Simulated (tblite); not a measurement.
## Relaxed scan of C₂H₉FN₂Si₂

The run: relaxed scan of C₂H₉FN₂Si₂, SMILES N[Si@@]1(CF)C[SiH2]N1. Method and program: GFN2-xTB relaxed scan under a harmonic restraint, gas phase (tblite 0.8.0).

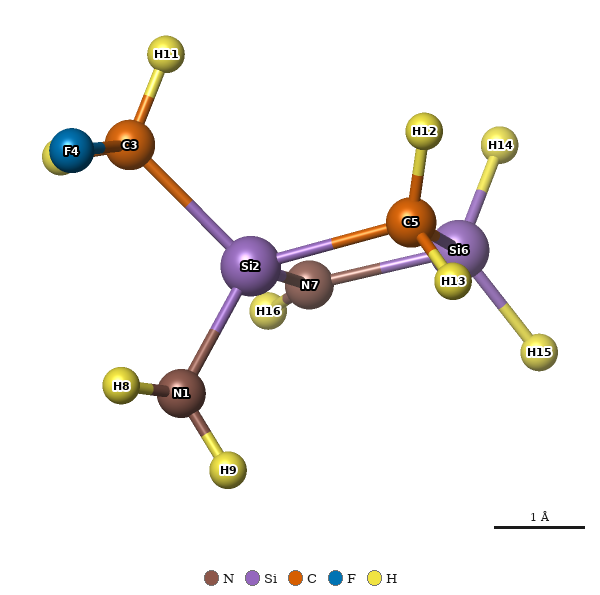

**Figure 1.** The structure (ball-and-stick view, seen at a tilt; atoms are numbered from 1 in the order of the input). Bond lengths as drawn: C–F 1.38 Å, C–H 1.09 Å, C–Si 1.91 to 1.92 Å, H–N 1.01 Å, H–Si 1.46 Å and N–Si 1.72 to 1.74 Å.

### Input
```
{"job": {"xc": "GFN2-xTB", "basis": "xTB", "coordinate": [["t", [15, 5, 1, 6], 0.3333333333333333], ["t", [5, 1, 15, 6], 0.3333333333333333], ["t", [1, 15, 5, 6], 0.3333333333333333]], "kind": "drive"}, "charge": 0, "multiplicity": 1}
N     -1.700040    -1.154796     0.547953
Si    -0.454437    -0.049058     0.118689
C     -1.345972     1.638416    -0.011027
F     -2.185872     1.824290     1.072321
C      1.288719    -0.075000     0.911903
Si     2.013897    -0.613761    -0.773129
N      0.375730    -0.516051    -1.342517
H     -2.433501    -0.841119     1.162438
H     -1.474337    -2.120164     0.721042
H     -1.978076     1.698384    -0.898024
H     -0.658049     2.484443    -0.014988
H      1.661126     0.871535     1.289696
H      1.410033    -0.802068     1.708554
H      2.911584     0.339997    -1.425904
H      2.556029    -1.973067    -0.820129
H      0.005568    -0.703037    -2.258290
```

The first line tells a small driver script what to run in tblite; the rest is the geometry in Å.

Launched with:
```bash
OMP_NUM_THREADS=1 python <driver script> task.json out
```

### Output
```
point  coordinate     E/eV
  0     -0.700     -623.83940
  1     -0.500     -623.83922
  2     -0.300     -623.83921
  3     -0.000     -623.83914
  4      0.200     -623.83908
  5      0.400     -623.83902
  6      0.600     -623.83894
  7      0.900     -623.83897
```

### Summary

| quantity | value |
| --- | --- |
| outcome | converged |
| hardware | 1 CPU thread, shared host |
| peak memory | 0.19 GiB |

The tblite run behind this (16 atoms in its input) took 0.32 s of wall time on one thread of Arm Neoverse V2. The machine was shared, so the time is rough.
